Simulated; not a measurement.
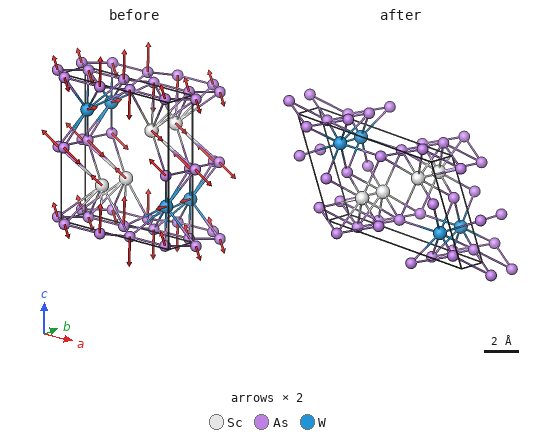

The structure of solid ScAs₃W (built on the DyB3Mo-11 type type) before (left) and after (right) a relaxation, at one scale. The red arrows give the displacements (the part carried along by the change of the cell is left out), 2 times their true length.

A ball-and-stick model of the cell of the calculation, repeated 1 × 2 × 1 with one cell outlined, seen slightly off an axis.

Level of theory: DFT, PBEsol, plane waves, PAW. Settings: plane-wave cutoff 420 eV; k-point mesh 4 × 6 × 4; occupations fermi dirac; smearing width 0.03 eV; no spin polarisation; cell and atoms relaxed; force threshold 0.01 eV/Å; at most 120 steps.

**Describe what moved and what it gained.**

The run was cut off at its time limit before the relaxation converged, so the last structure is only a point on the way. The largest moves relative to the cell, 0.92 Å, are those of As atoms. By element the largest moves are As 0.92 Å, Sc 0.49 Å, W 0.37 Å. Cell: a 7.015 → 8.900 Å (+26.9 %), b 4.081 → 3.544 Å (−13.2 %), c 8.836 → 6.634 Å (−24.9 %), β 102.2° → 123.7°. Volume −29.6 %. Among the contacts that change: As–Sc 6.093 → 2.824 Å, As–As 5.010 → 2.879 Å, As–Sc 3.490 → 4.910 Å, Sc–W 4.403 → 3.144 Å. New bonds form, among them: As–Sc (6.09 → 2.82 Å). Bonds break, among them: As–As (2.33 → 3.15 Å), As–As (2.37 → 3.26 Å). Among the angles between lasting bonds that change: Sc–As–W 80.3° → 135.3°, As–Sc–As 72.7° → 117.6°, W–As–W 134.1° → 105.3°. The space group stays P2_1/m (No. 11). After 16 geometry steps the energy has fallen by 1758 meV per atom. The largest force component goes from 2.7 to 0.66 eV/Å. Pressure: −5.60 GPa at the start and −3.19 GPa at the end. The run took 5.8 min on 4 threads of Arm Neoverse V1 (shared host), peak memory 1.2 GiB.
